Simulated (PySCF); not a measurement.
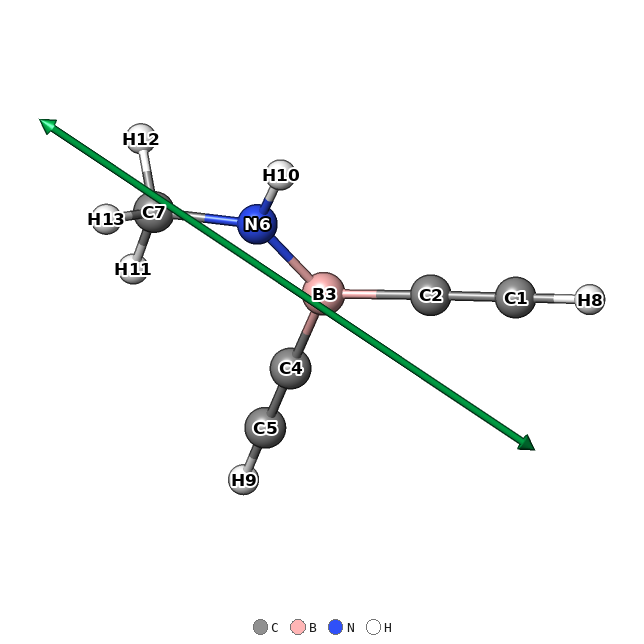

The double arrow shows the direction of the transition dipole to excited singlet state 3 (its length means nothing). Computed geometry: GFN2-xTB optimisation. No frequency run is at hand to confirm it as a minimum. Properties computed with TDDFT PBE0/def2-SVPD, vertical, gas phase, core orbitals frozen in the response (PySCF 2.14.0).

**Give its energy, strength and character.**

5.57 eV (223 nm), oscillator strength 0.20, mainly HOMO → LUMO (weight 0.89); transition dipole 3.04 D.

The geometry is semi-empirical. Around B such bond lengths and angles can be off by a tenth of an ångström or more and by several degrees, and values that hang on the shape move with them.

Timing: the TDDFT PBE0/def2-SVPD run behind this (13 atoms in its input) took 50 s of wall time on one thread of Arm Neoverse N1, with a peak memory of 0.74 GiB. The host was shared with other jobs.
